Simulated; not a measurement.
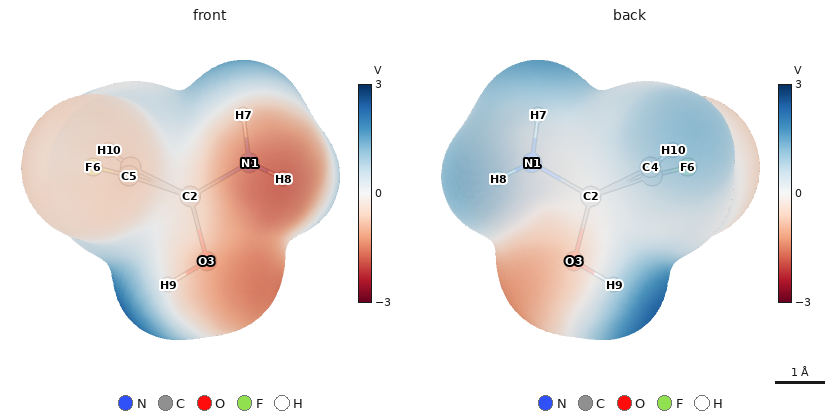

The picture shows: C3H4FNO (SMILES NC1(O)C=C1F). The electrostatic potential painted on the density surface at 0.002 e/bohr³, seen from the front and from behind; red is negative and blue positive.

Theory: RKS B3LYP-D4/cc-pVDZ.

The calculation's input:

```
crystal:
  periodic: [false, false, false]
  atoms:
    - { symbol: "N", position_ang: [-1.1624, -0.8481, 0.7294] }
    - { symbol: C, position_ang: [-0.1014, -0.1444, 0.072] }
    - { symbol: O, position_ang: [-0.63586, 0.54655, -1.03128] }
    - { symbol: C, position_ang: [1.22978, -0.74487, 0.00321] }
    - { symbol: C, position_ang: [1.04124, 0.34905, 0.82144] }
    - { symbol: F, position_ang: [1.81663, 1.4082, 0.55312] }
    - { symbol: H, position_ang: [-0.8308, -1.2969, 1.5383] }
    - { symbol: H, position_ang: [-1.513, -1.5193, 0.0916] }
    - { symbol: H, position_ang: [-0.03871, 1.23965, -1.31917] }
    - { symbol: H, position_ang: [1.96553, -0.86627, -0.68512] }
basis:
  gaussian: { orbitals: cc-pVDZ }
hamiltonian:
  xc: b3lyp
  dispersion: d4
relax:
  f_tol: 0.015
  max_steps: 40
output:
  orbitals: {}
```

Command:

```sh
dft run input.yaml --threads 2 --pin off --max-ram 3072MiB --backend cpu --events-out ev --progress --plain --runs-dir out
```

The fields are those of the relaxed geometry.

**Describe the electrostatic potential map.**

The most negative region (about −1.7 V) lies over N1, the most positive (about +2.3 V) over H9. N1 is a likely acceptor of a hydrogen bond.

The B3LYP-D4/cc-pVDZ relaxation behind this (10 atoms in its input) took 42 s of wall time on 2 threads of Arm Neoverse V1, with a peak memory of 0.22 GiB. The host was shared, and the program was a development build.
